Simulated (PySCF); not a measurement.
Run report: C5H4FN, NMR shielding calculation

- system: C5H4FN (3-fluoropyridine), SMILES Fc1cccnc1
- method: GIAO KT2/pcSseg-1 NMR shielding, non-relativistic, gas phase (PySCF 2.14.0)

The geometry comes from this level: GFN2-xTB, MD frame at 4885.5 fs, 400 K. Figures and captions count atoms from 1; the log counts them from 0 in places.

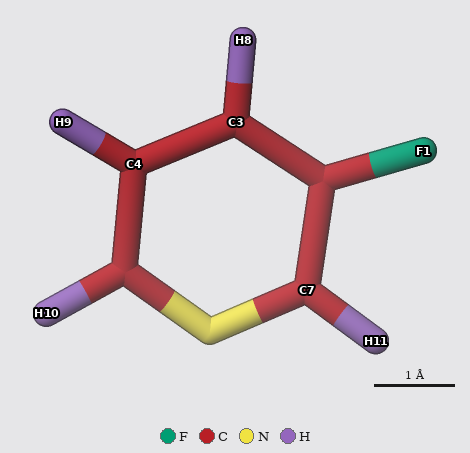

The structure (stick view, seen on its broad side; atoms are numbered from 1 in the order of the input). Bond lengths as drawn: C–C 1.33 to 1.40 Å, C–F 1.33 Å, C–H 1.05 to 1.11 Å and C–N 1.33 Å.

### Summary

```csv
quantity,value
outcome,converged
total energy,−353.110591 hartree
HOMO,−6.01 eV
LUMO,−1.89 eV
dipole moment,1.94 D
"isotropic shielding, F",293.7 ppm
"isotropic shielding, C",26.4 to 78.9 ppm
"isotropic shielding, N",−83.0 ppm
"isotropic shielding, H",22.6 to 25.6 ppm
hardware,"1 CPU thread, shared host"
wall time,14 s
peak memory,0.59 GiB
```

### Input
```
{"job": {"kind": "nmr", "xc": "KT2", "basis": "pcSseg-1", "pop": false}, "charge": 0, "multiplicity": 1}
F      2.193429    -4.015506     1.099776
C      0.905243    -3.885066     0.794674
C      0.183897    -2.764323     0.794681
C     -1.192949    -2.731669     0.745881
C     -1.841314    -3.927325     0.704756
N     -1.165630    -5.067536     0.786746
C      0.151947    -5.055088     0.966502
H      0.681555    -1.843770     0.800669
H     -1.806808    -1.858448     0.780429
H     -2.952323    -4.019958     0.713199
H      0.676339    -5.955733     1.253190
```

The first line tells a small driver script what to run in PySCF; the rest is the geometry in Å.

Run as:
```bash
OMP_NUM_THREADS=1 python <driver script> task.json out
```

### Output
```
coarse grid: 10064 points
cycle   1  E = -353.0034142427  dE =  1.241e+00  |g| = 6.204e-01  |ddm| = 3.270e+00
cycle   2  E = -352.8719525277  dE =  1.315e-01  |g| = 1.048e+00  |ddm| = 1.640e+00
cycle   3  E = -353.0669828813  dE = -1.950e-01  |g| = 1.935e-01  |ddm| = 1.101e+00
cycle   4  E = -353.0754911558  dE = -8.508e-03  |g| = 7.254e-02  |ddm| = 2.338e-01
cycle   5  E = -353.0767584298  dE = -1.267e-03  |g| = 2.632e-02  |ddm| = 9.782e-02
cycle   6  E = -353.0769217411  dE = -1.633e-04  |g| = 5.889e-03  |ddm| = 3.156e-02
cycle   7  E = -353.0769271104  dE = -5.369e-06  |g| = 3.369e-03  |ddm| = 8.031e-03
cycle   8  E = -353.0769299375  dE = -2.827e-06  |g| = 7.160e-04  |ddm| = 3.631e-03
final grid: 100128 points
cycle   9  E = -353.1104646011  dE = -1.940e-04  |g| = 2.739e-02  |ddm| = 8.431e-02
cycle  10  E = -353.1101329468  dE =  3.317e-04  |g| = 5.248e-02  |ddm| = 6.760e-02
cycle  11  E = -353.1105891447  dE = -4.562e-04  |g| = 2.871e-03  |ddm| = 4.773e-02
cycle  12  E = -353.1105906964  dE = -1.552e-06  |g| = 1.317e-03  |ddm| = 4.016e-03
cycle  13  E = -353.1105910630  dE = -3.666e-07  |g| = 5.012e-04  |ddm| = 1.734e-03
cycle  14  E = -353.1105911290  dE = -6.599e-08  |g| = 1.145e-04  |ddm| = 5.789e-04
cycle  15  E = -353.1105911319  dE = -2.912e-09  |g| = 4.399e-05  |ddm| = 1.275e-04
cycle  16  E = -353.1105911324  dE = -4.627e-10  |g| = 6.026e-06  |ddm| = 3.679e-05
```

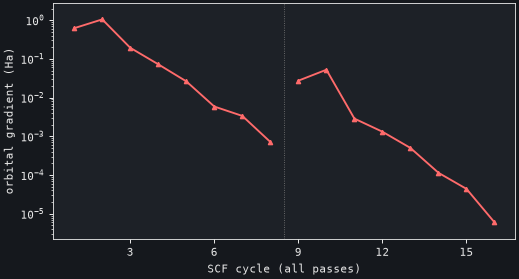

Convergence of the self-consistent field: orbital gradient against the SCF cycle. The dotted line marks the change from a coarse to the final integration grid. The first 8 cycles use a coarse grid, the final grid takes over at cycle 9, and the field converges after 16 cycles in all.

```
converged SCF energy = -353.1105911324

GIAO shielding tensors (ppm)
atom      isotropic    diamagn.    paramagn.     s11        s22        s33       span
  0 F      293.715     473.568    -179.853    239.092    278.090    363.962    124.870
  1 C       26.408     244.470    -218.062    -56.023     40.172     95.074    151.097
  2 C       78.868     260.864    -181.996      5.147     50.602    180.856    175.709
  3 C       72.949     249.587    -176.638    -23.470     73.656    168.661    192.131
  4 C       41.814     252.687    -210.873    -60.126     44.836    140.732    200.858
  5 N      -83.005     328.090    -411.095   -382.060   -141.614    274.660    656.720
  6 C       38.373     258.963    -220.591    -55.192     40.197    130.113    185.305
  7 H       25.596      38.487     -12.891     21.777     26.808     28.202      6.425
  8 H       24.923      35.519     -10.596     22.006     25.472     27.290      5.283
  9 H       22.590      26.941      -4.351     18.839     22.902     26.029      7.191
 10 H       22.812      25.400      -2.587     19.782     21.371     27.285      7.503
```

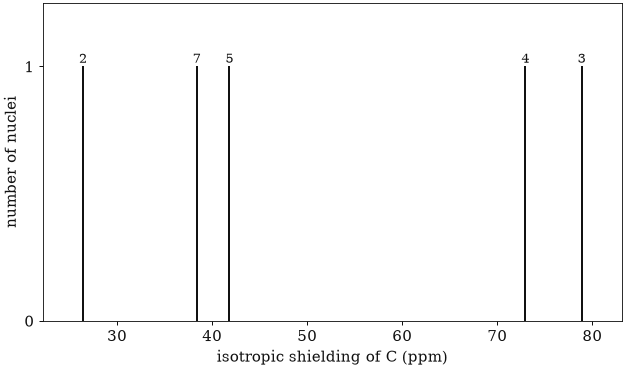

Isotropic shieldings of the carbon nuclei in this fixed geometry, labelled by atom number; shielding grows to the right, so chemical shift grows to the left. The least shielded is C2 (26.4 ppm), the most shielded C3 (78.9 ppm).

Hardware: one thread of AMD EPYC 9B14. The machine was shared with other jobs.
